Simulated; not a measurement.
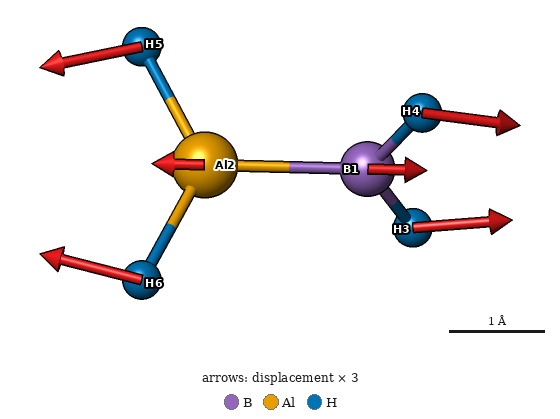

A relaxation of AlBH4. The starting structure is drawn; red arrows show the displacements, 3 times their true length. The two geometries are superimposed by the best rigid fit.

Style: ball-and-stick. Shown at a tilt.

Level of theory: RKS PBE-D4/def2-SVP. (force threshold 0.03 eV/Å; at most 250 steps)

**Which element moves most?**

Hydrogen: up to 0.38 Å, against 0.21 Å for boron.

**What happened in the run?**

The largest moves after the best rigid fit, 0.38 Å, are those of H5 and H6. Largest moves by element: H 0.38 Å, B 0.21 Å, Al 0.19 Å. Among the contacts that change: B1–Al2 1.713 → 2.116 Å, B1–H3 1.210 → 1.222 Å, Al2–H5 1.618 → 1.610 Å. Among the angles between lasting bonds that change: H3–B1–H4 128.3° → 114.0°, H5–Al2–H6 131.5° → 117.4°, Al2–B1–H3 115.9° → 123.0°. The energy falls by 1.661 eV in 4 accepted moves (5 points after the start). Largest force component: 8.6 eV/Å at the start, 0.011 eV/Å at the end. The line search rejected the trial step at point 3 of the run, counted from 0. Cost: 6.5 s on 2 threads of Intel Xeon Platinum 8259CL @ 2.50GHz, with other jobs on the host.
